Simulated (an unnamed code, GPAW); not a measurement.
**Cutoff, mesh and smearing for a 8-layer slab of Ni(100)**

Aim: the settings at which the work function of a 8-layer slab of Ni(100) stops moving.

Calculated with GPAW 26.7.0 and the unnamed code; unnamed-code plane waves; slab in vacuum with a dipole correction, relaxation, in the first sound run; inputs show where later runs differ.

## (1) The starting structure

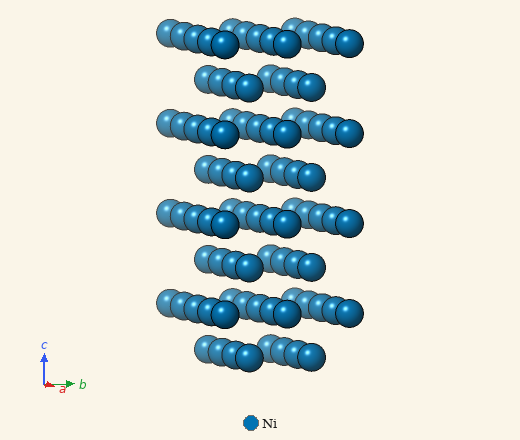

Start, viewed from the side, with the c axis up; nickel blue. 4×2×1 cells are drawn. Some periodic images of atoms are drawn too.

The cell holds 8 atoms: 8 Ni. Its edges and angles: a = 2.489 Å, b = 2.489 Å, c = 30.320 Å, α = 90.0°, β = 90.0°, γ = 90.0°. Vacuum lies along c.

## (2) Relaxing the atoms

Forces are removed first; all later runs use this geometry. The lowest 4 atoms are held at bulk positions and keep their forces.

Contents of input.yaml:

```yaml
crystal:
  lattice:
    - [2.4890158698, 0.0, 0.0]
    - [0.0, 2.4890158698, 0.0]
    - [0.0, 0.0, 30.32]
  atoms:
    - { symbol: Ni, position: [0.5, 0.5, 0.2968337731], spin: 0.7 }
    - { symbol: Ni, position: [0.0, 0.0, 0.3548812665], spin: 0.7 }
    - { symbol: Ni, position: [0.5, 0.5, 0.4129287599], spin: 0.7 }
    - { symbol: Ni, position: [0.0, 0.0, 0.4709762533], spin: 0.7 }
    - { symbol: Ni, position: [0.5, 0.5, 0.5290237467], spin: 0.7 }
    - { symbol: Ni, position: [0.0, 0.0, 0.5870712401], spin: 0.7 }
    - { symbol: Ni, position: [0.5, 0.5, 0.6451187335], spin: 0.7 }
    - { symbol: Ni, position: [0.0, 0.0, 0.7031662269], spin: 0.7 }
magnetization:
  spin_polarized: true
kpoints:
  mp_grid: { grid: [13, 13, 1] }
hamiltonian:
  xc: pbe
scf:
  occupations: { method: fermi_dirac, width: 0.1 }
efield:
  axis: 3
  dipole_correction: true
  ramp_width: 0.05
relax:
  f_tol: 0.02
  max_steps: 60
  constraints: [{ sites: [0, 1, 2, 3] }]
output:
  write_potential: true
  write_density: true
  volumetric_format: npy
```

Launch:

```bash
$ dft run input.yaml --threads 4 --pin off --max-ram 8192MiB --backend cpu --events-out ev --progress --plain --runs-dir out
```

Numbers of over 12 decimals in the logs are rounded to 6 here.

Output:

```text
Engine: dft, x86_64-unknown-linux-gnu
Pseudopotentials: kind: paw
Pseudopotential: Ni, paw, valence charge 18, recommended cutoff 420 eV (normal), Ni.paw
Functional definition: PBE
  parameter kappa = 0.804
  parameter beta = 0.066725
  exchange = pbe_x(kappa = kappa, mu = beta*pi^2/3)
  correlation = pbe_c(beta = beta)
Crystal: 8 atoms, lattice volume = 187.838 Å³
Basis set: ecut = 420 eV, 3637 PW (Γ), exchange–correlation on 36×36×432 points (8 copies of the dense FFT grid, shifted against one another)
Bands: 90, of which v1, the nominal top of the filled ones, is band 72 counted from 1 (71 counted from 0)
Symmetry: 8 space group operations
k-points: 28 of 169
Non-local potential: Ni, projectors of the file, l = 0: 3, l = 1: 2, l = 2: 3, l = 3: 1
PAW form: soft (Blöchl's): semilocal exchange-correlation on the pseudo side does not see the compensation charge
PAW one-centre angular grid: Ni, 590 points (default); XC on 64 Gauss nodes
Initial density: superposition of atomic densities (neutral atoms: chi_scale 0, normalization atom)
Starting moments: Σ|m| = 5.6 μB on 8 of 8 sites
Initial wavefunctions: pseudopotential atomic-orbital guess
Functional: x = pbe(κ = 0.804, μ = 0.219515), c = pbe(β = 0.066725)
SCF iter   1: F=—  HF=-46708.927954 eV  |F-HF|=—  |Δ(HF+E_count)|=         —  Δρ=3.48e-2 (↑1.43e-2 ↓3.48e-2)  dr2=7.73e0  dr2_m=4.68e-1  M=5.883 μB ∫|m|=6.161 μB  β_m=1.00  ethr=3.10e-3  p=0.000 e·Å  D=4.20e-13 V/Å  ΔV_dip=-0.00 eV  dr2_dipole=4.38e-9  V_vac-E_F(+/−)=7.29/7.29 eV  ⟨swp⟩=9.0  Hψ=23322  notcnv=0  defer=133
Mixer restart at iter 1: flushing history
efield: sawtooth ramp at fractional position 0.9750 (placed from the atoms, in the widest stretch of the axis that holds none; the zero of the levels goes with the place), width 0.0500; the density the first Hamiltonian is built on has a dipole p = 0.000 e·Å; the dipole correction subtracts the counter field D = 4.20e-13 V/Å, which shifts the + side's vacuum level by -0.00 eV against the − side's; the planar-averaged density in the ramp window peaks in size at 7.2e-6 e/Å³
preconditioner: auto → LDOS  [metal: Δε(μ)=0.004 eV  Ē_g=7.518 eV  σ=0.100 eV  W_gap=0.01  n_scr=52 (ndim 8)  ℏωp=24.2 eV  f_vac=0.495  D(μ)=15.45/eV (n_scr^D=212)]
spin=Collinear: LDOS preconditioning applied to the charge; magnetization (m = ρ↑ − ρ↓) channel mixes plain (no charge-response kernel on spin).
SCF iter   2: F=—  HF=-46709.562579 eV  |F-HF|=—  |Δ(HF+E_count)|=   6.35e-1  Δρ=1.52e-2 (↑1.52e-2 ↓1.15e-2)  dr2=1.08e0  dr2_m=1.19e-2  M=5.781 μB ∫|m|=6.319 μB  β_m=0.30  ethr=3.10e-3  p=-0.000 e·Å  D=-3.23e-4 V/Å  ΔV_dip=0.01 eV  dr2_dipole=8.37e-4  V_vac-E_F(+/−)=6.28/6.27 eV  ⟨swp⟩=2.3  Hψ=8434  notcnv=0  defer=244
density mixer auto → msr1: a metal under ldos (density of states about μ 3.95 of a free-electron gas's, 52 screened modes)
SCF iter   3: F=—  HF=-46712.352253 eV  |F-HF|=—  |Δ(HF+E_count)|=    2.79e0  Δρ=7.49e-3 (↑7.49e-3 ↓6.18e-3)  dr2=2.62e-1  dr2_m=6.68e-3  M=5.751 μB ∫|m|=6.319 μB  β_m=0.48  ethr=7.48e-4  p=-0.000 e·Å  D=-1.43e-4 V/Å  ΔV_dip=0.00 eV  dr2_dipole=1.32e-3  V_vac-E_F(+/−)=5.86/5.85 eV  ⟨swp⟩=2.6  Hψ=8047  notcnv=0  defer=246
SCF iter   4: F=—  HF=-46715.446800 eV  |F-HF|=—  |Δ(HF+E_count)|=         —  Δρ=7.30e-3 (↑4.69e-3 ↓7.30e-3)  dr2=1.73e-1  dr2_m=6.75e-3  M=5.547 μB ∫|m|=6.233 μB  β_m=0.48  ethr=1.82e-4  p=0.000 e·Å  D=1.92e-4 V/Å  ΔV_dip=-0.01 eV  dr2_dipole=1.04e-3  V_vac-E_F(+/−)=5.26/5.27 eV  ⟨swp⟩=3.2  Hψ=10277  notcnv=0  defer=271
SCF iter   5: F=—  HF=-46716.022626 eV  |F-HF|=—  |Δ(HF+E_count)|=   5.76e-1  Δρ=5.41e-3 (↑2.74e-3 ↓5.41e-3)  dr2=7.71e-2  dr2_m=6.46e-3  M=5.422 μB ∫|m|=6.121 μB  β_m=0.74  ethr=1.20e-4  p=0.000 e·Å  D=2.09e-4 V/Å  ΔV_dip=-0.01 eV  dr2_dipole=7.96e-5  V_vac-E_F(+/−)=5.14/5.14 eV  ⟨swp⟩=2.0  Hψ=7982  notcnv=0  defer=330
SCF iter   6: F=—  HF=-46716.258319 eV  |F-HF|=—  |Δ(HF+E_count)|=   2.36e-1  Δρ=4.29e-3 (↑3.68e-3 ↓4.29e-3)  dr2=7.01e-2  dr2_m=8.54e-4  M=5.292 μB ∫|m|=6.005 μB  β_m=0.62  ethr=5.35e-5  p=0.000 e·Å  D=1.65e-4 V/Å  ΔV_dip=-0.01 eV  dr2_dipole=3.32e-6  V_vac-E_F(+/−)=4.97/4.97 eV  ⟨swp⟩=2.5  Hψ=10042  notcnv=0  defer=349
SCF iter   7: F=—  HF=-46716.237134 eV  |F-HF|=—  |Δ(HF+E_count)|=   2.12e-2  Δρ=1.68e-3 (↑1.58e-3 ↓1.68e-3)  dr2=1.82e-2  dr2_m=2.20e-4  M=5.269 μB ∫|m|=5.983 μB  β_m=0.55  ethr=4.87e-5  p=-0.000 e·Å  D=-4.59e-5 V/Å  ΔV_dip=0.00 eV  dr2_dipole=2.26e-6  V_vac-E_F(+/−)=4.94/4.94 eV  ⟨swp⟩=2.2  Hψ=9208  notcnv=0  defer=339
SCF iter   8: F=—  HF=-46716.235865 eV  |F-HF|=—  |Δ(HF+E_count)|=   1.27e-3  Δρ=4.75e-4 (↑4.75e-4 ↓4.31e-4)  dr2=1.49e-3  dr2_m=4.17e-5  M=5.283 μB ∫|m|=6.001 μB  β_m=0.62  ethr=1.26e-5  p=0.000 e·Å  D=1.78e-5 V/Å  ΔV_dip=-0.00 eV  dr2_dipole=3.12e-6  V_vac-E_F(+/−)=4.92/4.92 eV  ⟨swp⟩=2.0  Hψ=7242  notcnv=0  defer=339
SCF iter   9: F=—  HF=-46716.236154 eV  |F-HF|=—  |Δ(HF+E_count)|=   2.89e-4  Δρ=3.68e-4 (↑1.16e-4 ↓3.68e-4)  dr2=2.25e-4  dr2_m=6.23e-5  M=5.286 μB ∫|m|=6.006 μB  β_m=0.64  ethr=1.04e-6  p=-0.000 e·Å  D=-1.76e-6 V/Å  ΔV_dip=0.00 eV  dr2_dipole=1.25e-7  V_vac-E_F(+/−)=4.92/4.92 eV  ⟨swp⟩=2.4  Hψ=9599  notcnv=0  defer=339
SCF iter  10: F=—  HF=-46716.236129 eV  |F-HF|=—  |Δ(HF+E_count)|=   2.50e-5  Δρ=1.43e-4 (↑7.86e-5 ↓1.43e-4)  dr2=3.92e-5  dr2_m=1.03e-5  M=5.286 μB ∫|m|=6.008 μB  β_m=0.68  ethr=1.56e-7  p=-0.000 e·Å  D=-1.42e-6 V/Å  ΔV_dip=0.00 eV  dr2_dipole=3.17e-7  V_vac-E_F(+/−)=4.91/4.91 eV  ⟨swp⟩=2.3  Hψ=7716  notcnv=0  defer=339
SCF iter  11: F=—  HF=-46716.236127 eV  |F-HF|=—  |Δ(HF+E_count)|=   2.15e-6  Δρ=1.03e-4 (↑7.49e-5 ↓1.03e-4)  dr2=4.11e-5  dr2_m=7.03e-7  M=5.286 μB ∫|m|=6.008 μB  β_m=0.55  ethr=2.72e-8  p=0.000 e·Å  D=6.33e-6 V/Å  ΔV_dip=-0.00 eV  dr2_dipole=5.74e-7  V_vac-E_F(+/−)=4.90/4.90 eV  ⟨swp⟩=2.2  Hψ=9120  notcnv=0  defer=339
SCF iter  12: F=—  HF=-46716.236123 eV  |F-HF|=—  |Δ(HF+E_count)|=   3.38e-6  Δρ=4.75e-5 (↑3.27e-5 ↓4.75e-5)  dr2=7.54e-6  dr2_m=2.04e-7  M=5.286 μB ∫|m|=6.008 μB  β_m=0.44  ethr=2.72e-8  p=-0.000 e·Å  D=-1.03e-6 V/Å  ΔV_dip=0.00 eV  dr2_dipole=9.98e-8  V_vac-E_F(+/−)=4.90/4.90 eV  ⟨swp⟩=2.3  Hψ=8667  notcnv=0  defer=339
SCF iter  13: F=-46716.236117 eV  HF=-46716.236123 eV  |F-HF|=6.64e-6  |Δ(HF+E_count)|=   2.12e-7  Δρ=3.02e-5 (↑9.59e-6 ↓3.02e-5)  dr2=7.35e-6  dr2_m=2.37e-7  M=5.286 μB ∫|m|=6.008 μB  ethr=5.23e-9  p=0.000 e·Å  D=1.14e-6 V/Å  ΔV_dip=-0.00 eV  dr2_dipole=7.39e-9  V_vac-E_F(+/−)=4.90/4.90 eV  ⟨swp⟩=9.5  Hψ=42595  notcnv=0
SCF 1 converged in 13 iterations: F = -46716.236117 eV  dr2 = 7.35e-6
[...]
SCF iter  10: F=—  HF=-46716.246810 eV  |F-HF|=—  |Δ(HF+E_count)|=   1.15e-7  Δρ=2.69e-5 (↑5.18e-6 ↓2.69e-5)  dr2=7.51e-6  dr2_m=2.27e-7  M=5.279 μB ∫|m|=6.000 μB  β_m=0.54  ethr=6.18e-9  p=0.000 e·Å  D=8.61e-5 V/Å  ΔV_dip=-0.00 eV  dr2_dipole=4.56e-6  V_vac-E_F(+/−)=4.90/4.90 eV  ⟨swp⟩=1.2  Hψ=5054  notcnv=0  defer=338
SCF iter  11: F=—  HF=-46716.246810 eV  |F-HF|=—  |Δ(HF+E_count)|=   3.65e-9  Δρ=2.06e-5 (↑3.71e-6 ↓2.06e-5)  dr2=6.88e-6  dr2_m=1.29e-7  M=5.279 μB ∫|m|=6.000 μB  β_m=0.53  ethr=2.60e-9  p=0.000 e·Å  D=8.22e-5 V/Å  ΔV_dip=-0.00 eV  dr2_dipole=3.30e-6  V_vac-E_F(+/−)=4.90/4.90 eV  ⟨swp⟩=9.8  Hψ=35165  notcnv=0
SCF iter  12: F=-46716.246809 eV  HF=-46716.246810 eV  |F-HF|=1.79e-6  |Δ(HF+E_count)|=   1.54e-8  Δρ=8.76e-6 (↑1.46e-6 ↓8.76e-6)  dr2=1.17e-6  dr2_m=2.55e-8  M=5.279 μB ∫|m|=6.000 μB  ethr=2.60e-9  p=0.000 e·Å  D=8.05e-5 V/Å  ΔV_dip=-0.00 eV  dr2_dipole=6.47e-7  V_vac-E_F(+/−)=4.90/4.90 eV  ⟨swp⟩=8.1  Hψ=35456  notcnv=0
SCF 3 converged in 12 iterations: F = -46716.246809 eV  dr2 = 1.17e-6
relax step   3: F+E_penalty+E_count = -46716.24680856 eV  Δ(F+E_penalty+E_count) = -4.416e-3 eV  max|allowed force component| = 1.626e-2 eV/Å  Δτ_max = 0.0308 Å  (12 SCF iters, dr2 threshold 3.74e-6 eV, accepted)
iter 1 solved again at ethr=4.06e-12 eV; its pass at ethr=3.10e-3 eV (dr2=5.85e-9 eV) is discarded
SCF iter   1: F=—  HF=-46716.246810 eV  |F-HF|=—  |Δ(HF+E_count)|=         —  Δρ=1.53e-6 (↑1.16e-6 ↓1.53e-6)  dr2=5.80e-9  dr2_m=2.19e-9  M=5.279 μB ∫|m|=6.000 μB  β_m=1.00  ethr=4.06e-12  p=0.000 e·Å  D=8.05e-5 V/Å  ΔV_dip=-0.00 eV  dr2_dipole=2.34e-9  V_vac-E_F(+/−)=4.90/4.90 eV  ⟨swp⟩=2.0  Hψ=12808  notcnv=0  defer=334
efield: sawtooth ramp at fractional position 0.9750 (handed on by an earlier solve), width 0.0500; the density the first Hamiltonian is built on has a dipole p = 0.000 e·Å; the dipole correction subtracts the counter field D = 8.05e-5 V/Å, which shifts the + side's vacuum level by -0.00 eV against the − side's; the planar-averaged density in the ramp window peaks in size at 1.8e-5 e/Å³
preconditioner: auto → LDOS  [metal: Δε(μ)=0.002 eV  Ē_g=7.566 eV  σ=0.100 eV  W_gap=0.00  n_scr=16 (ndim 8)  ℏωp=24.2 eV  f_vac=0.503  D(μ)=13.45/eV (n_scr^D=154)]
spin=Collinear: LDOS preconditioning applied to the charge; magnetization (m = ρ↑ − ρ↓) channel mixes plain (no charge-response kernel on spin).
SCF iter   2: F=—  HF=-46716.246810 eV  |F-HF|=—  |Δ(HF+E_count)|=   8.48e-9  Δρ=7.76e-6 (↑9.56e-7 ↓7.76e-6)  dr2=8.78e-7  dr2_m=2.12e-8  M=5.279 μB ∫|m|=6.000 μB  β_m=0.35  ethr=4.03e-12  p=0.000 e·Å  D=8.10e-5 V/Å  ΔV_dip=-0.00 eV  dr2_dipole=5.05e-7  V_vac-E_F(+/−)=4.90/4.90 eV  ⟨swp⟩=1.7  Hψ=7295  notcnv=0  defer=334
density mixer auto → msr1: a metal under ldos (density of states about μ 3.61 of a free-electron gas's, 52 screened modes)
SCF iter   3: F=—  HF=-46716.246810 eV  |F-HF|=—  |Δ(HF+E_count)|=  8.37e-10  Δρ=5.01e-6 (↑6.84e-7 ↓5.01e-6)  dr2=3.26e-7  dr2_m=9.45e-9  M=5.279 μB ∫|m|=6.000 μB  β_m=0.63  ethr=4.03e-12  p=0.000 e·Å  D=8.17e-5 V/Å  ΔV_dip=-0.00 eV  dr2_dipole=1.88e-7  V_vac-E_F(+/−)=4.90/4.90 eV  ⟨swp⟩=1.2  Hψ=5052  notcnv=0  defer=334
SCF iter   4: F=-46716.246810 eV  HF=-46716.246810 eV  |F-HF|=8.34e-8  |Δ(HF+E_count)|=  6.11e-10  Δρ=2.75e-6 (↑4.63e-7 ↓2.75e-6)  dr2=7.53e-8  dr2_m=2.77e-9  M=5.279 μB ∫|m|=6.000 μB  ethr=4.03e-12  p=0.000 e·Å  D=8.22e-5 V/Å  ΔV_dip=-0.00 eV  dr2_dipole=1.10e-8  V_vac-E_F(+/−)=4.90/4.90 eV  ⟨swp⟩=7.1  Hψ=30135  notcnv=0
SCF 4 converged in 4 iterations: F = -46716.246810 eV  dr2 = 7.53e-8
relax step   4: F+E_penalty+E_count = -46716.24681027 eV  Δ(F+E_penalty+E_count) = -1.707e-6 eV  max|allowed force component| = 1.633e-2 eV/Å  Δτ_max = 0.0000 Å  (4 SCF iters, accepted)
NSCF: frozen V_eff on 28 k-points
the band table was solved once a step of the walk had ended and its energy, with any forces and stress, was formed, with the checks that follow a solve (27010 applications of the Hamiltonian). They found nothing against the state; the energy, forces and stress were not computed again (output.eigenvalues in the input reference)
WARN: The output density's exchange-correlation potential varies sharply where the density is thin. Do not read a vacuum level from v_tot or v_xc, or from such a field of the output density. On a cell that repeats whose density bears no net charge and no dipole along the vacuum's axis use v_es (v_loc + v_h of the components); under efield.dipole_correction with no amplitude use v_es + v_field, which holds any externa [...]
SCF converged after 4 iterations
Magnetization: 5.2794 μB (74.6397 up, 69.3603 down)
Absolute magnetization: 6.0060 μB (∫|ρ↑−ρ↓|, with the PAW one-centre terms)
Spin contamination: 0.0676 ħ² per cell (⟨S²⟩ above its minimum at these occupations)
Per-site moments (μB) at R_I (Å): [(0.768975, 1.026719), (0.688852, 1.026719), (0.678253, 1.026719), (0.662141, 1.026719), (0.661539, 1.026717), (0.675319, 1.026717), (0.690774, 1.007718), (0.764588, 1.007718)]
Free energy (F): -46716.246810 eV
Harris-Foulkes:  -46716.246810 eV  (|F-HF|=8.34e-8)
Internal energy: -46715.806895 eV  (E = F + TS)
E sigma→0 (E₀):  -46716.026852 eV
Entropy (-TS):   -0.439916 eV (-54.989 meV/atom)
Fermi energy:    5.843416 eV
Dipole field:    D = -0.000063 V/Å  (p = -0.000066 e·Å, saw-weighted, corrected)
Work function:   Φ+ = 4.9026 eV   Φ− = 4.9007 eV
Levels:          The Fermi level and band energies are counted from a zero that moves with the ramp; work functions are not
--- Per-component energies (eV) ---
  E_band       = -4035.398319
  E_kinetic    = 2254.110029
  E_local      = -472229.227599  (includes V_loc(G=0)·N_el)
  E_nonlocal   = 5093.033213
  E_hartree    = 232964.661972
  E_xc         = -674.481306
  E_vxc        = -869.390257  (∫ρ·V_xc dr)
  E_paw        = -13044.081703  (= ΣΔE_a)
  E_vpaw       = -4213.140065  (= ΣTr[D̂ρ^β])
  E_aug_tail   = 0.004410  (compensation charges beyond the density's cutoff)
  E_efield     = 0.000000  (sawtooth field / dipole correction)
  E_vefield    = -0.000037  (∫n·V_field dr)
  E_ewald      = 198920.174089
  E_smearing   = -0.439916  (= −TS)
  E_closure    = -0.000000  (closes the sum)
  Σ components = -46716.246810   (vs F -46716.246810, Δ=0.00e0)
--- Forces (eV/Å), atoms counted from 1 ---
  atom   1  Ni    -0.00000000     0.00000000     0.31888312
  atom   2  Ni     0.00000000     0.00000000    -0.36150997
  atom   3  Ni    -0.00000000     0.00000000     0.03507209
  atom   4  Ni     0.00000000     0.00000000     0.00649813
  atom   5  Ni     0.00000000     0.00000000     0.00262890
  atom   6  Ni    -0.00000000     0.00000000     0.00064254
  atom   7  Ni     0.00000000     0.00000000    -0.01633248
  atom   8  Ni    -0.00000000     0.00000000     0.01412742
  max |Σ_I F_I| component: 9.74e-6 eV/Å
--- Band table (eV; the first three rows and the last of 56) ---
  k-point 0 ↑: bands = [... 68 lower, 4.9511, 4.9511, 5.0568, 5.1739, 5.1956, 5.1956, 5.2429, 5.2796, ... 14 higher]
  k-point 1 ↑: bands = [... 68 lower, 4.8761, 4.9246, 5.0492, 5.0783, 5.1065, 5.2087, 5.2139, 5.2161, ... 14 higher]
  k-point 2 ↑: bands = [... 68 lower, 4.8207, 4.8403, 4.9641, 5.0192, 5.0468, 5.1487, 5.2510, 5.3076, ... 14 higher]
  k-point 27 ↓: bands = [... 68 lower, 6.2073, 6.2220, 6.4226, 6.4591, 8.2509, 8.8902, 9.2907, 9.9031, ... 14 higher]
--- Relaxed structure (4 steps of the walk, 4 accepted, 0 SCFs on fresh bases) ---
  F+E_penalty+E_count = -46716.24681027 eV   max|allowed force component| = 1.633e-2 eV/Å
  atoms:
    - { symbol: Ni, position: [0.500000, 0.500000, 0.296834] }
    - { symbol: Ni, position: [0.0, 0.0, 0.354881] }
    - { symbol: Ni, position: [0.500000, 0.500000, 0.412929] }
    - { symbol: Ni, position: [0.0, 0.0, 0.470976] }
    - { symbol: Ni, position: [0.500000, 0.500000, 0.529051] }
    - { symbol: Ni, position: [0, 0.0, 0.587099] }
    - { symbol: Ni, position: [0.500000, 0.500000, 0.645648] }
    - { symbol: Ni, position: [0, 0.0, 0.701526] }
```

Run time: 2.1 min. Hardware: 4 threads of Intel Xeon Platinum 8259CL at 2.50GHz (Skylake/Cascade Lake), shared host; peak memory 1.2 GiB; 8 min of CPU time.

Step by step:

```tsv
step	energy less that of the first step (eV)	largest force component (eV/Å)
1	0.0000	0.3609
2	-0.0063	0.2447
3	-0.0107	0.0163
4	-0.0107	0.0163
```

Forces are held to the 8 operations that the run works with; a distortion that breaks them can't arise in this run.

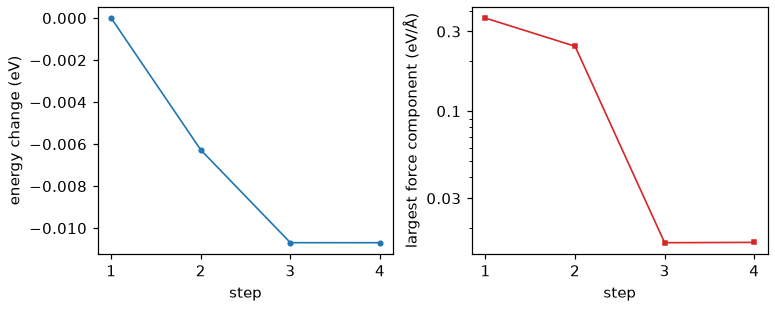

Energy and largest force along the relaxation.

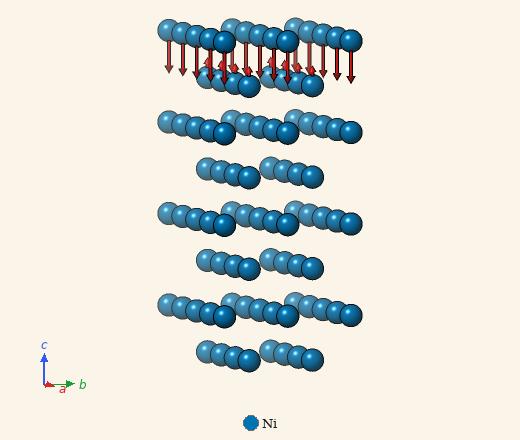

Displacements in the relaxation, exaggerated; the longest in the cell stands for 0.05 Å. 4×2×1 cells are drawn. Some periodic images of atoms are drawn too.

The atoms that moved most (Å):

```tsv
atom	dx	dy	dz	length
Ni8	0.000	0.000	-0.050	0.050
Ni7	0.000	0.000	0.016	0.016
```

Final coordinates:

```
Ni
1.0
     2.48902    0.00000    0.00000
     0.00000    2.48902    0.00000
     0.00000    0.00000   30.32000
Ni
8
Direct
  0.50000 0.50000 0.29683
  0.00000 0.00000 0.35488
  0.50000 0.50000 0.41293
  0.00000 0.00000 0.47098
  0.50000 0.50000 0.52905
  0.00000 0.00000 0.58710
  0.50000 0.50000 0.64565
  0.00000 0.00000 0.70153
```

This step gave:

```
free energy             : -46716.2468 eV
smearing term TS        : 0.4399 eV
magnetization           : 5.279 μB
absolute magnetization  : 6.006 μB
site moments            : 0.7690, 0.6889, 0.6783, 0.6621, 0.6615, 0.6753, 0.6908, 0.7646 μB
symmetry operations     : 8
upper work function     : 4.903 eV
lower work function     : 4.901 eV
dipole along the normal : -6.58e-5 e·Å
dipole field            : -6.34e-5 V/Å
vacuum level above      : 10.75 eV
vacuum level below      : 10.74 eV
```

The electrostatic potential energy of an electron (with the applied field's), less the Fermi level, planar mean oscillates, so the rows of the table below give means over windows of 1.82 Å about each position, cut where the curve ends. Its maxima inside the range that stand out by 2 % of the span (Å: eV): 9.8: -2.51, 11.7: -2.50, 13.3: -2.74, 15.2: -2.47, 17.0: -2.73, 18.7: -2.32, 20.5: -3.61. Its minima: 9.0: -17.3, 10.8: -17.4, 12.5: -17.4, 14.3: -17.4, 16.0: -17.4, 17.8: -17.4, 19.5: -17.3, 21.3: -17.2.

The electrostatic potential energy of an electron (with the applied field's), less the Fermi level, planar mean by z; means over each step:

```tsv
z (Å)	electrostatic potential energy of an electron (with the applied field's), less the Fermi level, planar mean (eV)
0.91	4.90
2.73	4.90
4.55	4.90
6.37	4.80
8.19	-4.09
10.01	-10.5
11.83	-10.6
13.65	-10.5
15.47	-10.5
17.29	-10.4
19.11	-10.3
20.93	-10.6
22.75	2.67
24.57	4.88
26.39	4.90
28.21	4.90
30.03	4.90
```

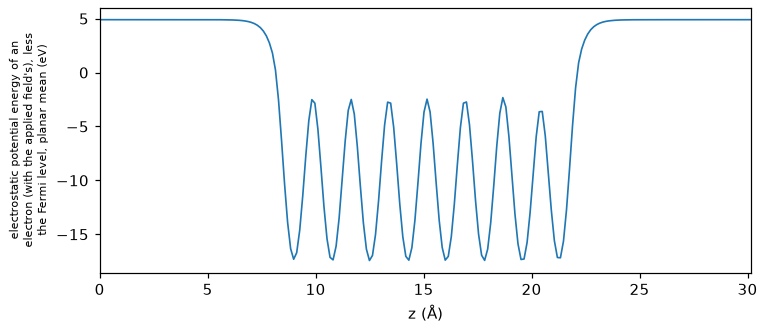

Electrostatic potential energy of an electron (with the applied field's), less the Fermi level, planar mean against z.

(Continued in part 2 of 3.)

[Logs are printed without paths, hosts, clocks, repeated set-up lines and the standing remarks that a program may print on its own settings, such as how far it seeks lower states.]

[Hosts, paths, dates, database ids (printed as entryN), source tags and the programs' standing remarks are cut or masked in the printed files.]
